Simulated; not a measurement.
# C4H7Al: vertical energies of changing the electron count

What does it cost to change the electron count of C4H7Al? A script is to give vertical energies of changing the electron count; the system is C4H7Al. SMILES: CC1=[CH][AlH][CH2]1.

Computed with the Python package of the program. Level of theory: CAM-B3LYP/def2-SVPD.

## (1) Starting point

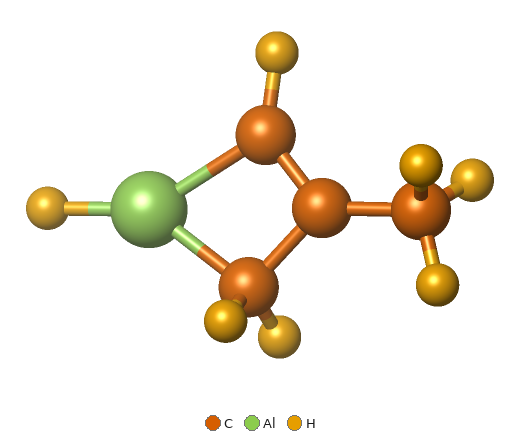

The starting structure, viewed from a chosen angle; carbon orange, aluminium green, hydrogen amber.

No structure file is read: the coordinates are typed or built in the script.

## (2) Script

Contents of c4h7al.py:

```python
'''Removing and adding an electron on C4H7Al at fixed geometry.'''

from dataclasses import dataclass

import dft as az
from ase import Atoms


@dataclass(frozen=True)
class Options:
    basis_set: str = 'def2-SVPD'
    functional: str = 'cam_b3lyp'


opts = Options()


def single_point(molecule, charge=0, unpaired=0):
    calc = (
        molecule.calculation()
        .basis(gaussian=opts.basis_set)
        .functional(opts.functional)
    )
    if charge:
        calc = calc.charge(charge)
    if unpaired:
        calc = calc.spin('collinear', total=unpaired)
    report = calc.run().report
    if report['published_state_doubts']:
        print('  doubts:', report['published_state_doubts'])
    return report['free_energy_ev']


def main() -> None:
    atoms = Atoms(['C', 'C', 'C', 'Al', 'C', 'H', 'H', 'H', 'H', 'H', 'H', 'H'], positions=[
        [-1.4617, -0.5965, 0.9415],
        [-0.2623, -0.0729, 0.2754],
        [0.8187, 0.5915, 0.7439],
        [1.9177, 0.7243, -0.9388],
        [0.2365, -0.1434, -1.1639],
        [-2.0505, 0.3244, 1.3751],
        [-1.2295, -1.2796, 1.7296],
        [-2.1227, -1.0249, 0.17],
        [1.127, 0.9597, 1.7889],
        [3.1797, 1.224, -1.6266],
        [0.3494, -1.19, -1.4515],
        [-0.4254, 0.4282, -1.8094],
    ])
    c4h7al = az.Crystal.molecule_from_ase(atoms)

    # total-energy differences at one geometry
    parent = single_point(c4h7al, 0, 0)
    cation = single_point(c4h7al, 1, 1)
    print(f'E(N)   = {parent:.5f} eV')
    print(f'E(N-1) = {cation:.5f} eV  (1 unpaired)')
    print(f'vertical ionisation energy {cation - parent:.3f} eV')
    anion = single_point(c4h7al, -1, 1)
    print(f'E(N+1) = {anion:.5f} eV  (1 unpaired)')
    print(f'vertical electron affinity {parent - anion:.3f} eV' + ('' if anion < parent else ' (unbound in this basis)'))
    print(f'fundamental gap IP - EA = {cation + anion - 2 * parent:.3f} eV')


if __name__ == '__main__':
    main()
```

## (3) What the engine is handed

The engine receives this input (first run):

```yaml
crystal:
  periodic: [false, false, false]
  atoms:
    - { symbol: C, position_ang: [-1.4617, -0.5965, 0.9415] }
    - { symbol: C, position_ang: [-0.2623, -0.0729, 0.2754] }
    - { symbol: C, position_ang: [0.8187, 0.5915, 0.7439] }
    - { symbol: Al, position_ang: [1.9177, 0.7243, -0.9388] }
    - { symbol: C, position_ang: [0.2365, -0.1434, -1.1639] }
    - { symbol: H, position_ang: [-2.0505, 0.3244, 1.3751] }
    - { symbol: H, position_ang: [-1.2295, -1.2796, 1.7296] }
    - { symbol: H, position_ang: [-2.1227, -1.0249, 0.17] }
    - { symbol: H, position_ang: [1.127, 0.9597, 1.7889] }
    - { symbol: H, position_ang: [3.1797, 1.224, -1.6266] }
    - { symbol: H, position_ang: [0.3494, -1.19, -1.4515] }
    - { symbol: H, position_ang: [-0.4254, 0.4282, -1.8094] }
basis:
  gaussian:
    orbitals: def2-SVPD
hamiltonian:
  xc: cam_b3lyp
```

## (4) The run

The run is started by

```
> python c4h7al.py
```

What it wrote:

```text
E(N)   = -10848.69842 eV
E(N-1) = -10840.88555 eV  (1 unpaired)
vertical ionisation energy 7.813 eV
E(N+1) = -10848.43471 eV  (1 unpaired)
vertical electron affinity -0.264 eV (unbound in this basis)
fundamental gap IP - EA = 8.077 eV
```

Wall time 75 s (1 thread of Arm Neoverse V1, shared host); peak memory 0.83 GiB.

## (5) Inputs of later runs

The engine's inputs for the other runs:

Run 2, against run 1:

```diff
@@ -20,0 +21,4 @@
+magnetization:
+  spin_polarized: true
+  initial_magnetization: 1.0
+total_charge: 1.0
```

Run 3, against run 1:

```diff
@@ -20,0 +21,4 @@
+magnetization:
+  spin_polarized: true
+  initial_magnetization: 1.0
+total_charge: -1.0
```

## (6) Run by run

One row for each of the 3 runs:

```
run             system  unpaired or total moment  energy (eV)  <S²>  SCF cycles  CPU time (s)
  1             C4H7Al                   not set  -10848.6984  0.00          17           8.6
  2  C4H7Al, charge +1                         1  -10840.8856  0.76          40            43
  3  C4H7Al, charge -1                         1  -10848.4347  0.76          31            23
```

Totals carry meaning only in balanced differences at one level of theory.

## (7) What came out

| quantity | value |
| --- | --- |
| vertical ionisation energy | 7.813 eV |
| vertical electron affinity | -0.264 eV |
| runs compared | 3 |

**Reading.** The ionisation energy is a difference of two total energies at the neutral geometry. The added electron isn't bound in this basis, so the negative affinity reflects the basis as much as the molecule. At this unrelaxed geometry removing an electron costs 7.81 eV and an added one is unbound in this basis (by 0.26 eV). What to keep in mind:
- The geometry is a force-field or estimated start, not a minimum of this method, and the basis set is short of its limit. All parts are taken at fixed geometry, without zero-point energy. At an unrelaxed start these energies can be a whole eV from those at the minimum, and a small affinity can change sign.
- A negative electron affinity means that the anion is unbound here; its size hangs on the basis and tends to about zero as the basis grows, and so does its part in any gap built on it.
